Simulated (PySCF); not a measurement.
## Electronic structure of C3H12InN in real space

```
atom    x (Å)    y (Å)    z (Å)
  In  -0.0464  -0.0138  -0.4441
   N   0.2192   0.0637   1.9692
   H  -0.6805   0.1888   2.4317
   H   0.8210   0.8343   2.2571
   H   0.6305  -0.7969   2.3282
   C   2.0896  -0.0452  -0.9124
   H   2.2439  -0.0976  -2.0019
   H   2.5863  -0.9228  -0.4687
   H   2.5989   0.8624  -0.5516
   C  -1.1458   1.8695  -0.6114
   H  -1.3665   2.0930  -1.6673
   H  -0.5649   2.7160  -0.2118
   H  -2.1083   1.8245  -0.0775
   C  -1.1720  -1.8890  -0.4824
   H  -2.1171  -1.8028   0.0773
   H  -0.5891  -2.7210  -0.0562
   H  -1.4273  -2.1638  -1.5181
```

Geometry: PBE0-D3(BJ)/def2-SVP; core potentials replace the inner electrons of In.

Theory: PySCF 2.14.0, PBE0/def2-SVPD, SCF density, gas phase, scalar-relativistic core potentials on the heavy atoms.

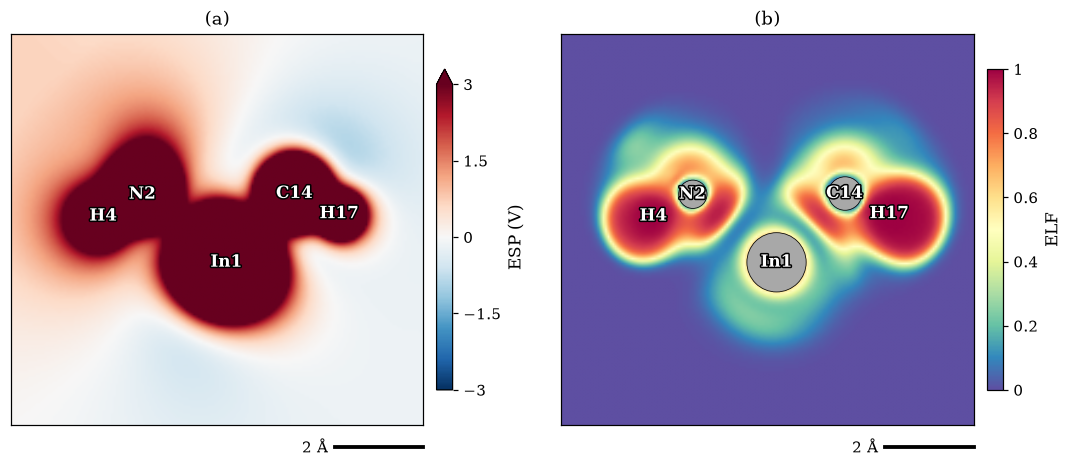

Figure 1. (a) electrostatic potential; (b) electron localisation function on the plane of atoms In1, C14 and H17. Grey discs cover the atomic cores in the ELF map.

Read the bonding off the picture.

The plane passes through In, N, H and C nuclei. C–In (2.19 Å): the ELF peaks at about 0.90 in the valence shell of C, 0.7 Å from its nucleus, and drops to about 0.15 between the two atoms. In–N (2.43 Å): the ELF peaks at about 0.95 in the valence shell of N, 0.7 Å from its nucleus, and drops to about 0.10 between the two atoms. N–H (1.02 Å): the ELF climbs to about 1 towards the hydrogen, as it does in any bond to H; an ordinary covalent bond to hydrogen. C–H (1.10 Å): the ELF climbs to about 1 towards the hydrogen; a covalent bond by its length. In this plane, outside the dense part of the molecule, the potential is most negative (−0.9 V) near C14.

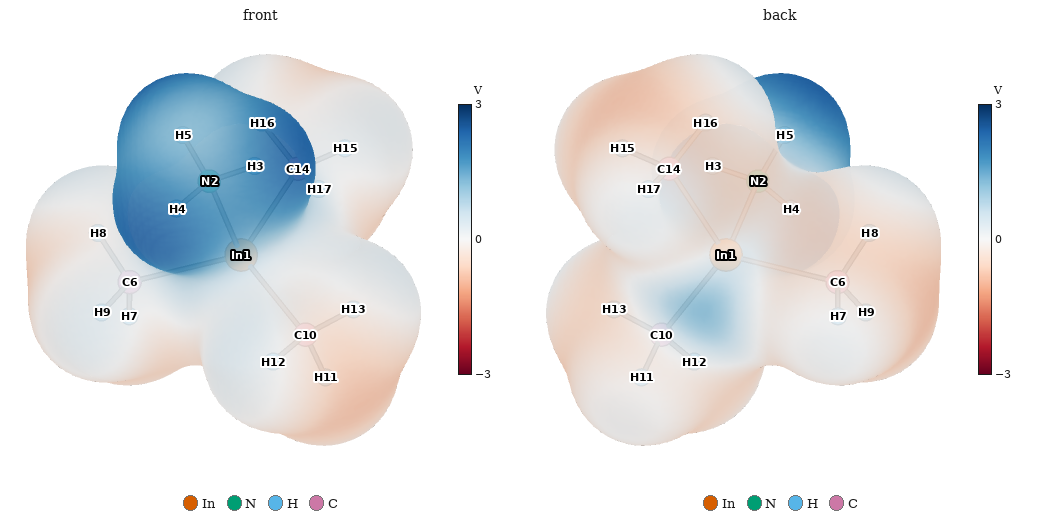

Figure 2. The molecular electrostatic potential painted on the density surface at 0.002 e/bohr³, seen from the front and from behind; red is negative and blue positive.

Which sites attract a positive test charge, and which a negative one?

A positive charge is drawn to the negative regions and a negative charge to the positive ones. The most negative region (about −0.8 V, or −18 kcal/mol for a unit charge) lies over C6, C10 and C14, the most positive (about +2.4 V, or +55 kcal/mol for a unit charge) over H3, H4 and H5.

The TDDFT PBE0/def2-SVPD run behind this (17 atoms in its input) took 2.1 min (wall time) on one thread of Intel Xeon at 2.5 GHz, with a peak memory of 0.91 GiB. The host was shared with other jobs, which can slow a run.
